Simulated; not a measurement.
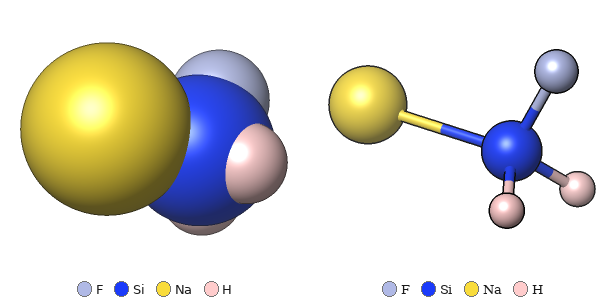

Two views of one molecule.

The geometry was computed by an optimisation with PBE0-D4/def2-TZVP. No frequency run is at hand to confirm it as a minimum.

> Give the formula.

FH2NaSi, 5 atoms: 1 fluorine, 2 hydrogen, 1 sodium and 1 silicon.

> How many sets of symmetry-equivalent atoms are there?

4: 1 F, 1 Si, 1 Na, 2 H.

The parts below concern this one geometry. Atoms keep their numbers from picture to picture.

Dipole moment

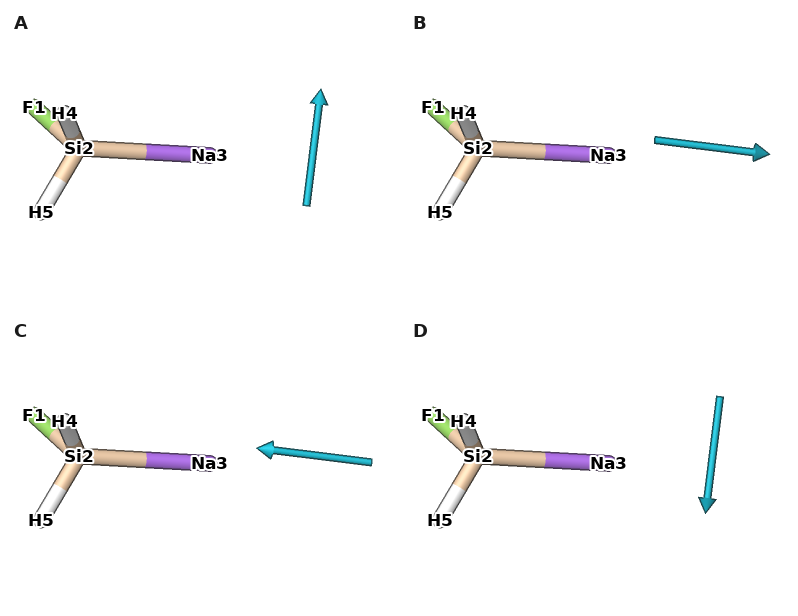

The same molecule four times, each with an arrow. No frequency run is at hand to confirm it as a minimum. Properties computed with RKS PBE0-D4/def2-TZVP.

> Which arrow points along the dipole moment, from the negative to the positive end?

B. The dipole moment is 8.05 D; it points from the side of F1, H4, H5 to the side of Na3 (the outermost atoms at the two ends).

Electronic properties

No frequency run is at hand to confirm it as a minimum. Properties computed with RKS PBE0-D4/def2-TZVPP.

What does the calculation give?

- HOMO energy (Kohn–Sham orbital): −5.19 eV
- LUMO energy (Kohn–Sham orbital): −1.64 eV
- HOMO–LUMO gap: 3.55 eV

Charges

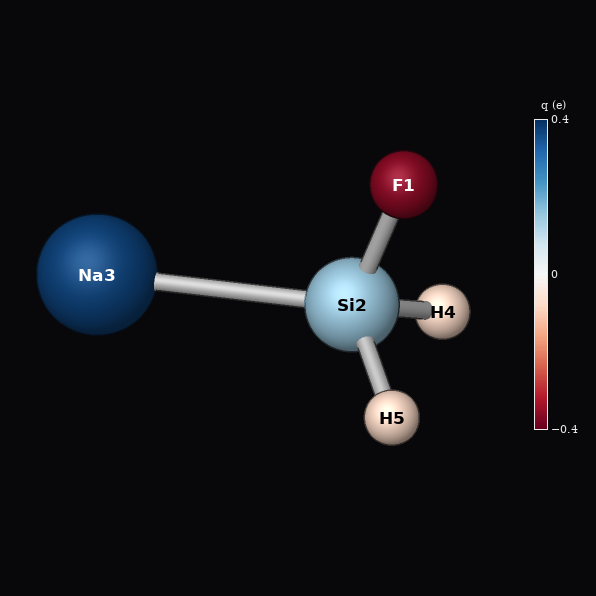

Atoms are coloured by their Mulliken charges. No frequency run is at hand to confirm it as a minimum. Method: RKS PBE0-D4/def2-TZVP.

Give the Mulliken charges atom by atom.

| atom | value (e) |
| --- | --- |
| F1 | −0.36 |
| Si2 | 0.14 |
| Na3 | 0.37 |
| H4 | −0.08 |
| H5 | −0.08 |

Mulliken values depend strongly on the basis set and can even reverse the polarity of a bond.

Wall time of the runs with 5 atoms in the input: PBE0-D4/def2-TZVPP, 1.5 s; PBE0-D4/def2-TZVP relaxation, 17 s. They ran on 2 threads of Arm Neoverse V2. Launch command: `dft run in.yaml --threads 2 --pin off --events-out ev --progress --plain --max-ram 4352MiB`. Each time covers all that its run computed. The hosts were shared, and the program was a development build.
